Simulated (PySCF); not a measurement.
# F4W: what the fields show

The calculation's input:

```
mol = gto.M(atom='''
W     -0.00000    -0.00000     0.00000
F      1.79805     0.00000     0.35358
F     -0.00000     1.79805    -0.35358
F     -1.79805    -0.00000     0.35358
F      0.00000    -1.79805    -0.35358''',
    basis={'W': 'def2-SVP', 'F': 'def2-SVP'},
    ecp={'W': 'def2-SVP'},
    charge=0, spin=0)
mf = dft.RKS(mol, xc='PBE0')
mf.grids.atom_grid = (75, 302)  # f atoms: at least (60, 302), unpruned
mf = mf.density_fit()  # W def2-universal-JKFIT, F def2-universal-JKFIT
mf.conv_tol = 1e-09; mf.max_cycle = 55
mf.kernel(dm0)
```

Command:

```sh
OMP_NUM_THREADS=2 python run.py
```

Core potentials replace the inner electrons of W.

All numbers below come from RKS PBE0, W def2-SVP with ECP60, F def2-SVP; non-relativistic Hamiltonian with scalar-relativistic core potentials where named; density fitting (PySCF 2.14.0).

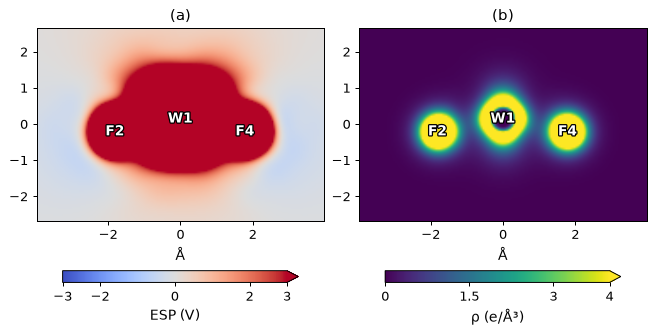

Figure 1. (a) molecular electrostatic potential; (b) electron density on the plane of atoms F2, W1 and F4.

Q: Read the bonding off the picture.

A:
- Atoms in the plane: W and F.
- W–F (1.83 Å): the density is about 1.2 e/Å³ at the midpoint.
- In this plane, outside the dense part of the molecule, the potential is most negative (−0.5 V) near F2 and F4.

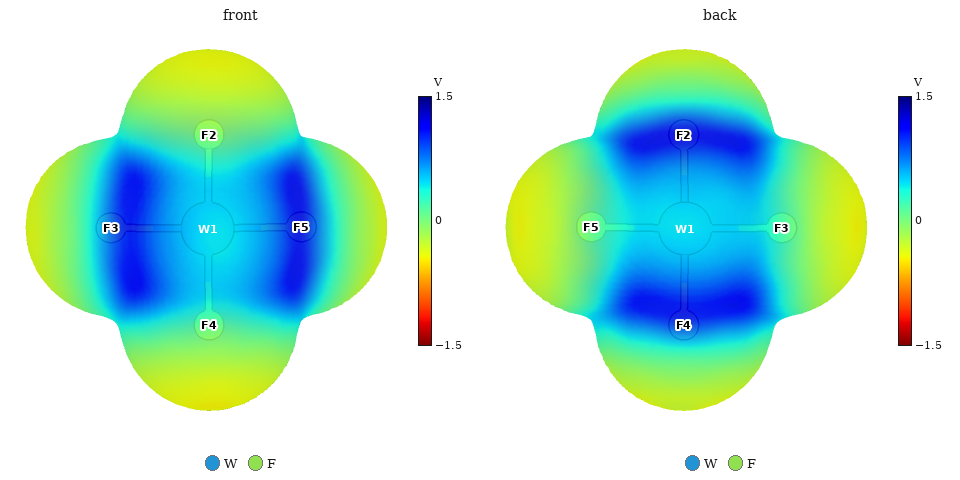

Figure 2. The molecular electrostatic potential painted on the density surface at 0.001 e/bohr³, seen from the front and from behind; the colour scale runs from red (negative) to blue (positive).

Q: Which sites attract a positive test charge, and which a negative one?

A: A positive charge is drawn to the negative regions and a negative charge to the positive ones. The most negative region (about −0.4 V, or −9 kcal/mol for a unit charge) lies over F2, F3, F4 and F5, the most positive (about +1.2 V, or +28 kcal/mol for a unit charge) over W1.

Q: How polar is the molecule by this calculation?

A: Its dipole moment is zero.

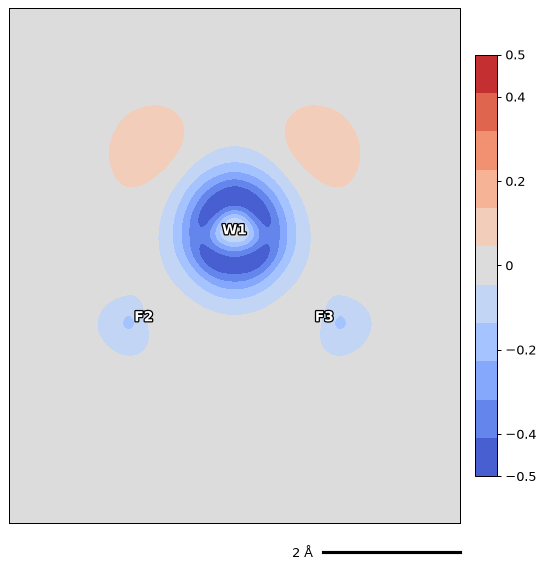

Figure 3. The HOMO on the plane of atoms F2, W1 and F3 (values in Å⁻³ᐟ²; the overall sign is arbitrary).

Q: What is the character of this orbital?

A: Its weight (Hirshfeld) is mainly on W1 (about 90 %). Its energy is −7.30 eV.

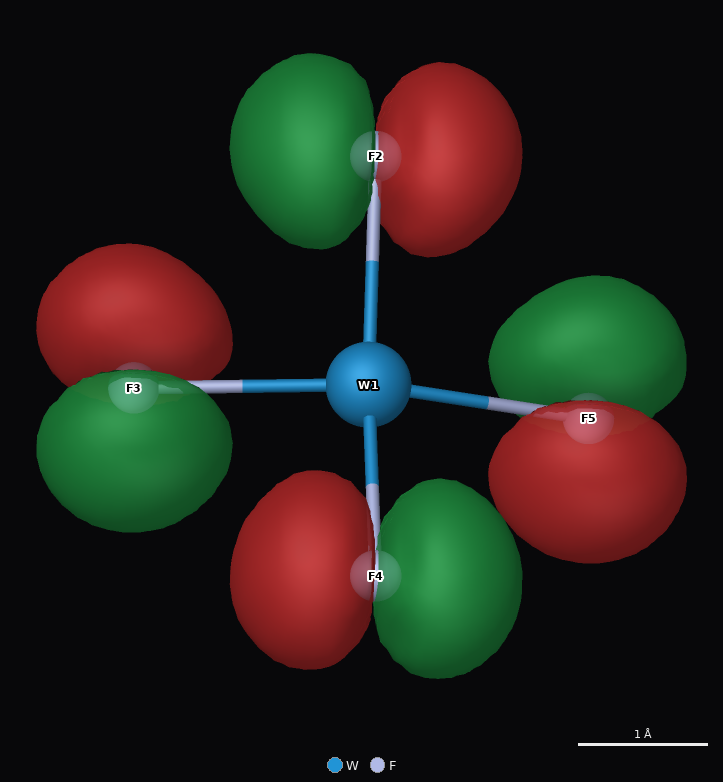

Figure 4. The HOMO−1 at ±0.1 Å⁻³ᐟ² (green and red are the two phases), seen at a tilt.

Q: What is the character of this orbital?

A: By Hirshfeld shares it lies mainly on F2 (about 25 %), F3 (about 25 %), F4 (about 25 %) and F5 (about 25 %); largely a combination of lone pairs on F2, F3, F4 and F5. Its energy is −12.54 eV.

Timing: the PySCF run behind this (5 atoms in its input) took 10 s of wall time on 2 threads of Arm Neoverse N1. The host was shared, so the time is rough.
